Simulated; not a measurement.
System: Al₈P₇ (defect cell), 15 atoms in the cell.

```
Al P
1.0
     0.00000    5.48161    5.48161
     5.48161    0.00000    5.48161
     5.48161    5.48161    0.00000
Al P
8 7
Direct
  0.00000 0.00000 0.00000
  0.00000 0.00000 0.50000
  0.00000 0.50000 0.00000
  0.00202 0.49933 0.49933
  0.50000 0.00000 0.00000
  0.49933 0.00202 0.49933
  0.49933 0.49933 0.00202
  0.49933 0.49933 0.49933
  0.12500 0.12500 0.12500
  0.12500 0.12500 0.62500
  0.12500 0.62500 0.12500
  0.12500 0.62500 0.62500
  0.62500 0.12500 0.12500
  0.62500 0.12500 0.62500
  0.62500 0.62500 0.12500
```

DFT with r2SCAN, PAW plane waves, spin-polarised, 4×4×4 k mesh, 500 eV cutoff, Fermi-Dirac smearing of 0.02 eV.

Predict the main features of the density of states.

It is a metal. The density of states at the Fermi level is about 2.3 per eV and cell (mean within 0.25 eV), or 0.15 per atom. By projected weight, the states within 0.3 eV of the Fermi level are Al 3p (55 %) and Al 3s (30 %). At the Fermi level spin up gives about 1.1 and spin down about 1.1 states per eV, a polarisation (up − down)/(up + down) of about 0.0.

The atoms aren't at rest in this cell (largest force 0.4 eV/Å), so the relaxed material can differ.

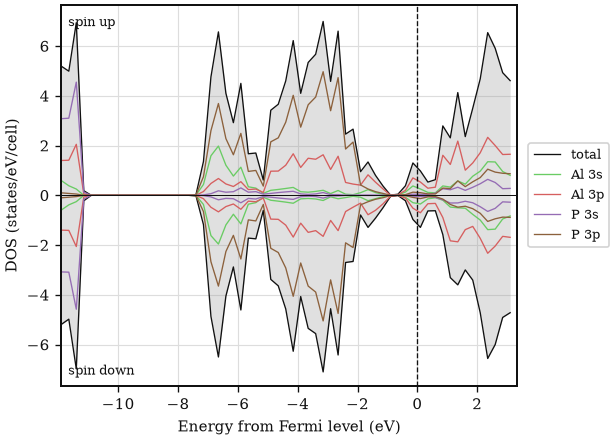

Density of states. Energies are counted from the Fermi level. The partial curves are projected on Löwdin-orthogonalised atomic shells. Spin-down states are drawn negative.

Time and hardware: the run behind this (15 atoms in its input) took 2.1 min of wall time on 2 threads of Arm Neoverse V2, with a peak memory of 1.5 GiB. Launch command: `dft run input.yaml --threads 2 --pin off --max-ram 5120MiB --backend cpu --events-out ev --progress --plain --runs-dir out`. The host was shared, so the time is rough. The program was a development build.
